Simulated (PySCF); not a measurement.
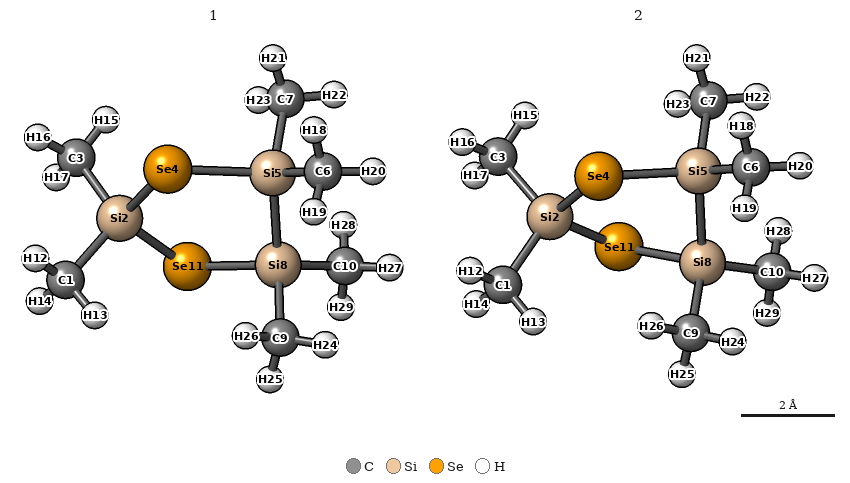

Two geometries of C₆H₁₈Se₂Si₃, drawn at one scale. One is the start of a relaxation, the other its converged end. The picture is a ball-and-stick view, seen face on.

All numbers below come from PySCF 2.14.0, density-fitted response routines, PBE0-D3(BJ)/def2-SVP geometry optimisation, gas phase. 

### Which one is relaxed?

Structure 2 is the relaxed one. The start comes from GFN2-xTB. Its atoms were then displaced at random by about 0.01 Å. After 12 geometry steps the energy has fallen by 33.8 kJ/mol. H26 moves most after the best rigid fit: 0.48 Å. Largest moves by element: H 0.48 Å, Se 0.47 Å, C 0.33 Å, Si 0.12 Å. Among the contacts that change: Se4–Si5 2.384 → 2.305 Å, C1–H14 1.042 → 1.101 Å, Si8–C10 1.928 → 1.881 Å, Si5–C7 1.920 → 1.878 Å. Bond angles that change, for instance: Si5–Si8–Se11 105.1° → 99.8°, Se4–Si5–C7 106.2° → 110.8°, Se4–Si5–Si8 104.3° → 100.8°. The run took 22 min on 1 thread of Arm Neoverse V1, with other jobs on the host.
